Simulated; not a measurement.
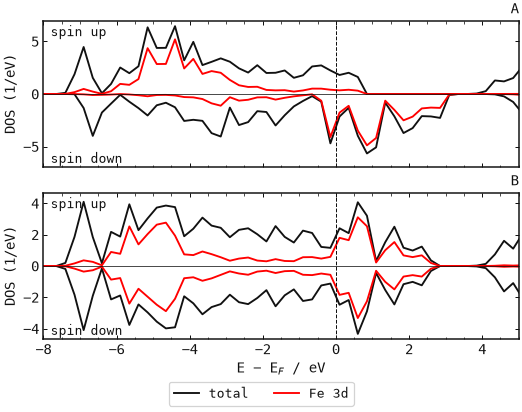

Spin-resolved densities of states of FeHS₂, space group Cmcm (No. 63), 8 atoms in the cell, in two magnetic states on the same cell (spin down negative; each from its own Fermi level). Method: DFT with r2SCAN, PAW plane waves, spin-polarised, 5×5×4 k mesh, 500 eV cutoff, Fermi-Dirac smearing of 0.011 eV.

Which panel is which state: ferromagnetic and antiferromagnetic?

Answer. A is ferromagnetic (net moment 7.3 μB, local moments 7.5 μB in all, metal); B is antiferromagnetic (net moment 0.0 μB, local moments 7.9 μB in all, metal). Unequal spin channels mark a net moment; equal ones mean that moments cancel or are absent.

Which of these states is lowest in energy?

Answer. The antiferromagnetic one; the ferromagnetic state lies 37 meV an atom higher. Other orders weren't compared here.

The structure was built from a prototype or by substitution, so it need not be a known phase.

Run times: of two timed runs behind this (inputs of 8 atoms), the shorter took 5.8 min of wall time and the longer 6.6 min, on one thread (processor not recorded). The program was a development build.
